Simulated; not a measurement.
# Work function of four layers of honeycomb SnTe

Four layers of honeycomb SnTe between vacuum on both sides (PBE-D3(BJ), 12 × 12 k-points in the plane). The curve is the electrostatic potential energy of an electron, averaged over planes parallel to the surface; zero is the Fermi level.

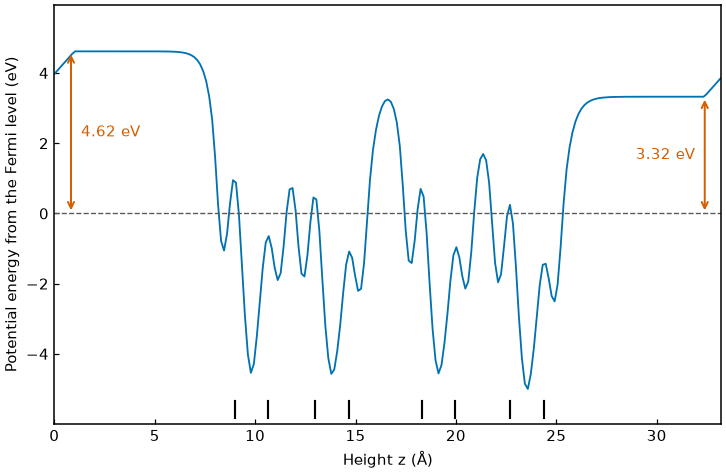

Away from the layers the potential is flat, and its height above the Fermi level is the work function: 3.32 eV on the upper face and 4.62 eV on the lower one. The difference of 1.30 eV is the step that the slab's dipole makes between its two sides. The kink at the cell's edge is the counter-step of the dipole correction. The ticks at the foot mark the eight atomic layers, 15.4 Å from the first to the last. Near the atoms the curve depends on how their cores are smoothed; only its flat parts count here. The sheet is a model: the run doesn't tell whether it can be made.

Unless a measurement is named, the values are calculated.

The run (SCF, bands and DOS, PBE-D3(BJ), SnTe, 8 atoms, k-mesh 12×12×1, cutoff 420 eV) took 56 s on 4 threads of Intel Xeon Platinum 8375C at 2.90GHz (Ice Lake), shared host.
